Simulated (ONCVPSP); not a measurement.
# Re, ONCV: a sweep of the dvloc0, part 2 of 3

One potential is built and tested. Then the dvloc0 is changed, to learn what it costs or gains.

ONCVPSP 4.0.1; first potential BLYP, scalar-relativistic. Step numbers count through all parts.

## 5. Convergence and ghost test

From the same output: the cutoffs (Ha) at which the residual kinetic energy of the hardest occupied pseudo-wave falls to 1 and 0.1 mHa per electron are 25 Ha and 31 Ha.

The program's own ghost test: no bound ghost flagged; GHOST(+) flagged for s at 158.4 eV.

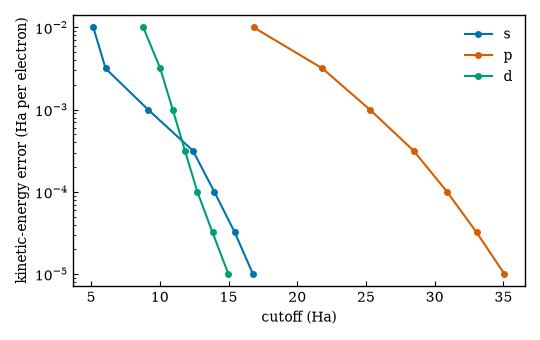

Convergence profile of the first projector's wave in each channel.

## 6. Variant: dvloc0 (Ha) = 1

File Re.dat:

```
# ATOM AND REFERENCE CONFIGURATION
# atsym  z   nc   nv     iexc    psfile
  Re 75.00   10    4  -106131      upf
#
#   n    l    f
    1    0    2.00
    2    0    2.00
    2    1    6.00
    3    0    2.00
    3    1    6.00
    3    2   10.00
    4    0    2.00
    4    1    6.00
    4    2   10.00
    4    3   14.00
    5    0    2.00
    5    1    6.00
    5    2    5.50
    6    0    1.50
#
# PSEUDOPOTENTIAL AND OPTIMIZATION
# lmax
    2
#
#   l,   rc,      ep,       ncon, nbas, qcut
    0    1.95    0.00    3    6    6.10
    1    1.70    0.00    3    6    9.90
    2    2.65    0.00    4    7    5.30
#
# LOCAL POTENTIAL
# lloc, lpopt,  rc(5),   dvloc0
    4    5    1.10    1.00
#
# VANDERBILT-KLEINMAN-BYLANDER PROJECTORs
# l, nproj, debl
    0    3    2.70
    1    1    2.70
    2    3    1.30
#
# MODEL CORE CHARGE
# icmod, fcfact, rcfact
    0    0.00    0.00
#
# LOG DERIVATIVE ANALYSIS
# epsh1, epsh2, depsh
   -5.00    5.00    0.04
#
# OUTPUT GRID
# rlmax, drl
    6.00    0.01
#
# TEST CONFIGURATIONS
# ncnf
    4
# nvcnf
#   n    l    f
    4
    5    0    2.00
    5    1    6.00
    5    2    5.00
    6    0    2.00
#
    4
    5    0    2.00
    5    1    6.00
    5    2    5.00
    6    0    1.00
#
    4
    5    0    2.00
    5    1    6.00
    5    2    5.00
    6    0    0.00
#
    4
    5    0    2.00
    5    1    6.00
    5    2    5.00
    6    0    1.50
#
```

Run with:

```console
$ oncvpsp.x < Re.dat > Re.out
```

What the program wrote to Re.out (without the consistency checks and plot data):

```text
ONCVPSP  (Optimized Norm-Conservinng Vanderbilt PSeudopotential)
scalar-relativistic version 4.0.1

[... all-electron levels as in step 2 ...]

Begin loop to  construct optimized pseudo wave functions
and semi-local pseudopoentials for all angular momenta

   Wellstate for l =  0  n =  8
     eigenvalue =   2.4967
     asymptotic potential =   2.9967
     half-point radius =  3.9701

Calculating optimized projector #   1

 for l=   0

    Fraction of norm inside rc  0.985640
    Optimizing pswf for qcut=   6.10 a_B^-1,  ecut=  18.61 Ha
    Residual kinetic energy error=  2.94D-06 Ha

    Energy error per electron        Cutoff
         Ha          eV             Ha
         0.01000     0.27211        5.16
         0.00100     0.02721        9.14
         0.00010     0.00272       13.97
         0.00001     0.00027       16.78

Calculating optimized projector #   2

 for l=   0

    Fraction of norm inside rc  0.119821
    Optimizing pswf for qcut=   6.10 a_B^-1,  ecut=  18.61 Ha
    Residual kinetic energy error=  6.40D-06 Ha

    Energy error per electron        Cutoff
         Ha          eV             Ha
         0.01000     0.27211        4.41
         0.00100     0.02721       10.94
         0.00010     0.00272       15.15
         0.00001     0.00027       18.05

Calculating optimized projector #   3

 for l=   0

    Fraction of norm inside rc  0.118961
    Optimizing pswf for qcut=   6.10 a_B^-1,  ecut=  18.61 Ha
    Residual kinetic energy error=  1.10D-04 Ha

    Energy error per electron        Cutoff
         Ha          eV             Ha
         0.01000     0.27211        9.10
         0.00100     0.02721       15.24
         0.00010     0.00272       19.30
         0.00001     0.00027       37.26

Calculating optimized projector #   1

 for l=   1

    Fraction of norm inside rc  0.880284
    Optimizing pswf for qcut=   9.90 a_B^-1,  ecut=  48.99 Ha
    Residual kinetic energy error=  8.47D-08 Ha

    Energy error per electron        Cutoff
         Ha          eV             Ha
         0.01000     0.27211       16.82
         0.00100     0.02721       25.27
         0.00010     0.00272       30.90
         0.00001     0.00027       35.07

   Wellstate for l =  2  n =  7
     eigenvalue =   1.1337
     asymptotic potential =   1.6337
     half-point radius =  5.4513

   Wellstate for l =  2  n =  8
     eigenvalue =   2.4337
     asymptotic potential =   2.9337
     half-point radius =  5.0013

Calculating optimized projector #   1

 for l=   2

    Fraction of norm inside rc  0.809017
    Optimizing pswf for qcut=   5.30 a_B^-1,  ecut=  14.06 Ha
    Residual kinetic energy error=  1.32D-05 Ha

    Energy error per electron        Cutoff
         Ha          eV             Ha
         0.01000     0.27211        8.79
         0.00100     0.02721       10.94
         0.00010     0.00272       12.73
         0.00001     0.00027       14.99

Calculating optimized projector #   2

 for l=   2

    Fraction of norm inside rc  0.175698
    Optimizing pswf for qcut=   5.30 a_B^-1,  ecut=  14.06 Ha
    Residual kinetic energy error=  6.72D-05 Ha

    Energy error per electron        Cutoff
         Ha          eV             Ha
         0.01000     0.27211        9.17
         0.00100     0.02721       11.65
         0.00010     0.00272       13.92
         0.00001     0.00027       25.19

Calculating optimized projector #   3

 for l=   2

    Fraction of norm inside rc  0.193717
    Optimizing pswf for qcut=   5.30 a_B^-1,  ecut=  14.06 Ha
    Residual kinetic energy error=  3.71D-04 Ha

    Energy error per electron        Cutoff
         Ha          eV             Ha
         0.01000     0.27211       10.72
         0.00100     0.02721       13.11
         0.00010     0.00272       15.99
         0.00001     0.00027       24.51

Construct Vanderbilt / Kleinmman-Bylander projectors

B matrix Hermiticity error, ll=   0
   1   2    4.0046E-04
   1   3    8.1356E-04
   2   3   -1.5497E-04

  Orthonormal projector coefficients  1.4623E+01  3.7596E+00  4.8935E-01

B matrix Hermiticity error, ll=   2
   1   2   -9.9898E-05
   1   3    1.7231E-04
   2   3    8.2166E-05

  Orthonormal projector coefficients  4.9939E+00 -9.6738E-01 -5.9013E-01

Pseudoatom total energy  -78.856145

Diagnostic tests using Vanderbilt-Kleinman-Bylander pseudopotentials
  1 or more projectors used as specified by nproj input data

   l    rcore       rmatch      e in        delta e   norm test  slope test

   0   1.9501148   2.0093245  -3.0876947   0.0000045   1.0002560   1.0002339
   0   1.9501148   2.0093245  -0.2032720   0.0000063   1.0000482   0.9999982
   0   1.9501148   2.0093245   2.4967280   0.0000252   1.0003251   1.0003251

   1   1.7096397   1.7615481  -1.6838195  -0.0000060   0.9999946   1.0000007

   2   2.6616759   2.7424902  -0.1662796  -0.0000008   1.0000687   1.0000719
   2   2.6616759   2.7424902   1.1337204   0.0000106   1.0001497   1.0001497
   2   2.6616759   2.7424902   2.4337204   0.0000068   1.0002123   1.0002123

 Testing for bound ghosts
   n   l    E NL Schr. Eq   E Basis Diag.   E Cutoff

   1   0       -3.087690       -3.087691     50.39
   2   0       -0.203266       -0.183342     50.39

   2   1       -1.683826       -1.683787     34.32

   3   2       -0.166280       -0.166027     48.71

 Testing for highly-localized positive-energy ghosts
       l    <radius>/rc     E Basis Diag.   E Cutoff

       0        0.592252        6.526100     50.39  WARNING - GHOST(+)

Test configuration 0

   n   l     f        eae           eps        diff
   1   0  2.0000-2633.96172661
   2   0  2.0000 -456.63850222
   2   1  6.0000 -398.46613044
   3   0  2.0000 -105.67562246
   3   1  6.0000  -88.52704914
   3   2 10.0000  -69.09696124
   4   0  2.0000  -22.00663611
   4   1  6.0000  -16.38274662
   4   2 10.0000   -9.33128515
   4   3 14.0000   -1.50531793
   5   0  2.0000   -3.08769473   -3.08769022    4.51D-06
   5   1  6.0000   -1.68381953   -1.68382556   -6.03D-06
   5   2  5.5000   -0.16627963   -0.16628041   -7.75D-07
   6   0  1.5000   -0.20327200   -0.20326566    6.33D-06

    Total energies and differences
      AE_ref= -1.66931762D+04  AE_tst= -1.66931762D+04  dif=  0.00D+00
      PS_ref= -7.88561448D+01  PS_tst= -7.88561448D+01  dif= -9.66D-13
      PSP excitation error=  9.66D-13

Test configuration 1

   n   l     f        eae           eps        diff
   1   0  2.0000-2634.00181450
   2   0  2.0000 -456.68049047
   2   1  6.0000 -398.50806431
   3   0  2.0000 -105.71710127
   3   1  6.0000  -88.56852602
   3   2 10.0000  -69.13861534
   4   0  2.0000  -22.04800740
   4   1  6.0000  -16.42416255
   4   2 10.0000   -9.37281475
   4   3 14.0000   -1.54675434
   5   0  2.0000   -3.12803799   -3.12621924    1.82D-03
   5   1  6.0000   -1.72150820   -1.72061103    8.97D-04
   5   2  5.0000   -0.19184997   -0.19139458    4.55D-04
   6   0  2.0000   -0.21465371   -0.21479325   -1.40D-04

    Total energies and differences
      AE_ref= -1.66931762D+04  AE_tst= -1.66931912D+04  dif= -1.49D-02
      PS_ref= -7.88561448D+01  PS_tst= -7.88712938D+01  dif= -1.51D-02
      PSP excitation error=  2.12D-04

Test configuration 2

   n   l     f        eae           eps        diff
   1   0  2.0000-2634.29056839
   2   0  2.0000 -456.96718912
   2   1  6.0000 -398.79482343
   3   0  2.0000 -106.00403342
   3   1  6.0000  -88.85546134
   3   2 10.0000  -69.42540728
   4   0  2.0000  -22.33508769
   4   1  6.0000  -16.71121494
   4   2 10.0000   -9.65976290
   4   3 14.0000   -1.83364437
   5   0  2.0000   -3.41507598   -3.41541895   -3.43D-04
   5   1  6.0000   -2.00915176   -2.00933889   -1.87D-04
   5   2  5.0000   -0.47145803   -0.47116590    2.92D-04
   6   0  1.0000   -0.46599011   -0.46605840   -6.83D-05

    Total energies and differences
      AE_ref= -1.66931762D+04  AE_tst= -1.66928534D+04  dif=  3.23D-01
      PS_ref= -7.88561448D+01  PS_tst= -7.85333336D+01  dif=  3.23D-01
      PSP excitation error= -8.81D-06

Test configuration 3

   n   l     f        eae           eps        diff
   1   0  2.0000-2634.62112412
   2   0  2.0000 -457.29498917
   2   1  6.0000 -399.12271668
   3   0  2.0000 -106.33178365
   3   1  6.0000  -89.18321741
   3   2 10.0000  -69.75302434
   4   0  2.0000  -22.66292100
   4   1  6.0000  -17.03901113
   4   2 10.0000   -9.98741561
   4   3 14.0000   -2.16106753
   5   0  2.0000   -3.74177021   -3.74533748   -3.57D-03
   5   1  6.0000   -2.33549271   -2.33741773   -1.93D-03
   5   2  5.0000   -0.78490453   -0.78488783    1.67D-05

    Total energies and differences
      AE_ref= -1.66931762D+04  AE_tst= -1.66922511D+04  dif=  9.25D-01
      PS_ref= -7.88561448D+01  PS_tst= -7.79307163D+01  dif=  9.25D-01
      PSP excitation error= -3.05D-04

Test configuration 4

   n   l     f        eae           eps        diff
   1   0  2.0000-2634.14041243
   2   0  2.0000 -456.81814647
   2   1  6.0000 -398.64574669
   3   0  2.0000 -105.85490398
   3   1  6.0000  -88.70633000
   3   2 10.0000  -69.27634781
   4   0  2.0000  -22.18589062
   4   1  6.0000  -16.56203297
   4   2 10.0000   -9.51063788
   4   3 14.0000   -1.68456753
   5   0  2.0000   -3.26602027   -3.26515539    8.65D-04
   5   1  6.0000   -1.85989452   -1.85946549    4.29D-04
   5   2  5.0000   -0.32685629   -0.32647158    3.85D-04
   6   0  1.5000   -0.33664060   -0.33673161   -9.10D-05

    Total energies and differences
      AE_ref= -1.66931762D+04  AE_tst= -1.66930537D+04  dif=  1.22D-01
      PS_ref= -7.88561448D+01  PS_tst= -7.87337493D+01  dif=  1.22D-01
      PSP excitation error=  1.02D-04
```

Wall time 5 s (1 thread, shared host).

Energies count from the reference configuration 5s2 5p6 5d5.5 6s1.5; the error is all-electron less pseudo.

| valence configuration | charge | ΔE all-electron (eV) | error AE − PS (meV) |
| --- | --- | --- | --- |
| 5s2 5p6 5d5 6s2 | 0 | -0.406 | +5.8 |
| 5s2 5p6 5d5 6s1 | +1 | 8.784 | -0.2 |
| 5s2 5p6 5d5 6s0 | +2 | 25.174 | -8.3 |
| 5s2 5p6 5d5 6s1.5 | +0.5 | 3.333 | +2.8 |

Compared with the first run, the loose cutoff stays at 25 Ha, the largest test error stays at -8.3 meV and there is no bound ghost.

(Continued in part 3 of 3.)
